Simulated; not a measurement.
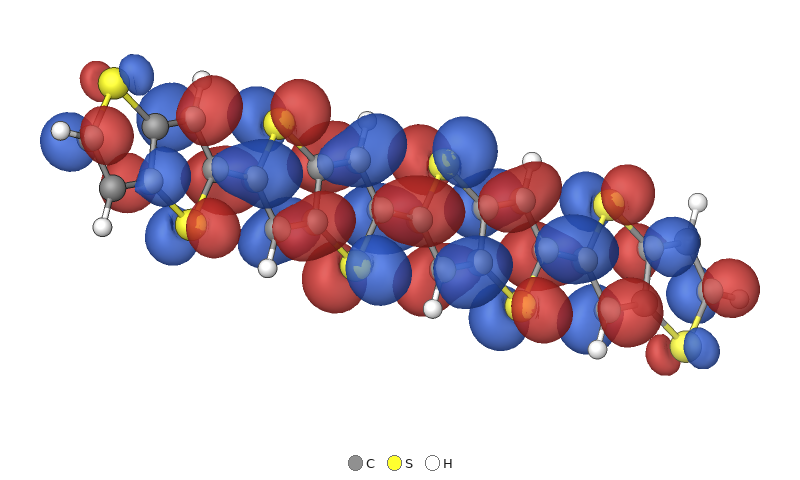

Figure. C24H10S8. The LUMO at ±0.05 Å⁻³ᐟ² (red and blue are the two phases), seen at an oblique angle.

Geometry: r2SCAN-D4/def2-SVP.

Theory: RKS PBE0-D4/def2-SVP.

```xyz
42

C   -11.3702    0.1178   -0.2147
C   -10.5239    1.1728   -0.4684
C    -9.1667    0.7733   -0.3452
S    -7.6311    1.5608   -0.5197
C    -6.7726    0.0705   -0.1278
C    -5.3345    0.0612   -0.1016
C    -4.4585    1.1119   -0.3512
C    -3.1122    0.7094   -0.2278
S    -1.5765    1.4978   -0.4006
C    -0.7178    0.0062   -0.0117
C     0.7177   -0.0040    0.0144
C     1.5950    1.0461   -0.2385
C     2.9405    0.6432   -0.1141
S     4.4770    1.4300   -0.2902
C     5.3345   -0.0603    0.1030
C     6.7726   -0.0703    0.1280
C     7.6471    0.9795   -0.1209
C     8.9968    0.5749    0.0010
S    10.5368    1.3563   -0.1709
C    11.3703   -0.1206    0.2110
C    10.5235   -1.1758    0.4619
C     9.1665   -0.7752    0.3411
S     7.6306   -1.5624    0.5140
C     4.4582   -1.1099    0.3562
C     3.1120   -0.7072    0.2322
S     1.5762   -1.4947    0.4080
C    -1.5948   -1.0449    0.2380
C    -2.9404   -0.6419    0.1147
S    -4.4766   -1.4300    0.2872
C    -7.6467   -0.9790    0.1238
C    -8.9965   -0.5756   -0.0005
S   -10.5362   -1.3573    0.1727
H   -12.4604    0.1221   -0.2334
H   -10.8712    2.1740   -0.7278
H    -4.7939    2.1180   -0.6094
H     1.2600    2.0515   -0.5001
H     7.3121    1.9862   -0.3775
H    12.4605   -0.1255    0.2287
H    10.8705   -2.1781    0.7178
H     4.7933   -2.1152    0.6176
H    -1.2596   -2.0511    0.4961
H    -7.3114   -1.9845    0.3843
```

Q: What is the character of this orbital?

A: No atom holds more than about 10 % of it (Hirshfeld); by element the shares are C 75 % and S 25 %; it changes sign across the molecular plane (π type); it is ungerade (odd under inversion). Its energy is −2.37 eV.

A run of the PBE0-D4/def2-SVP single point behind this (42 atoms in its input) took 17 s (wall time) on one NVIDIA H100 GPU, with 2 threads of AMD EPYC 7R13. Command: `dft run in.yaml --threads 2 --pin off --events-out ev --progress --plain --max-ram 32768MiB --backend cuda --devices 0, --max-vram 18GiB`. The host and GPU were shared with other jobs. The program was a development build.
